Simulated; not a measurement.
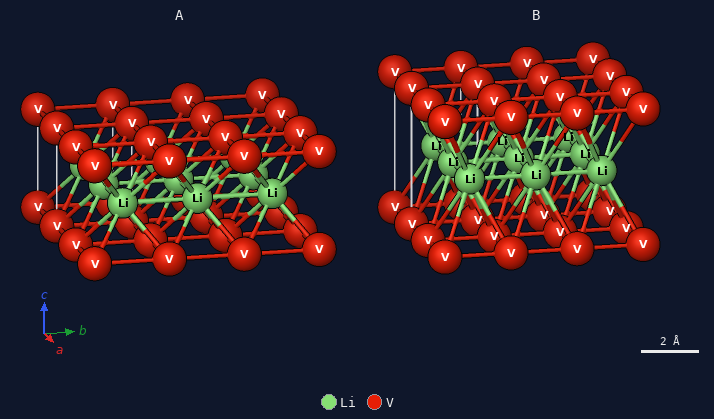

Two geometries of a crystal of LiV (built on the CuAu (L1_0)_123 type), drawn at one scale. One is the start of a relaxation, the other its converged end. A ball-and-stick model of the cell of the calculation, repeated 3 × 3 × 1 with one cell outlined, seen slightly off an axis.

Theory: DFT PBE, scalar-relativistic, plane waves, PAW. Set-up: plane-wave cutoff 420 eV; k-point mesh 20 × 20 × 16; occupations gaussian; smearing width 0.1 eV; collinear spin; cell and atoms relaxed; force threshold 0.01 eV/Å; at most 80 steps.

Which of the two is the end point?

Structure B is the relaxed one. Case: CuAu (L1_0) type (P4/mmm, No. 123). The atoms keep their places relative to the cell (all moves are under 0.005 Å). The drawn cell changes as follows: a = b 2.713 → 2.394 Å (−11.8 %), c 3.556 → 4.919 Å (+38.3 %); the volume changes by +7.7 %. Some distances before and after: Li–V 2.616 → 2.986 Å, V–V 2.713 → 2.394 Å, Li–Li 2.713 → 2.394 Å. The space group stays P4/mmm (No. 123). Over 13 accepted moves (16 points after the start) the energy falls by 283 meV per atom. All forces vanish by symmetry, so only the cell relaxes. The pressure goes from 1.05 to 0.00 GPa. At 3 points the geometry stayed and the basis and grid were re-selected for the new cell (energy shift of 43.6 meV per atom at most each time). The program noted that the starting moments weren't kept. The run may lie on a higher electronic state than the lowest, so the end point isn't shown to be the ground-state structure. The run took 10 min on 1 thread of Intel(R) Xeon(R) Platinum 8375C CPU @ 2.90GHz (Ice Lake), on a shared host, peak memory 0.72 GiB.
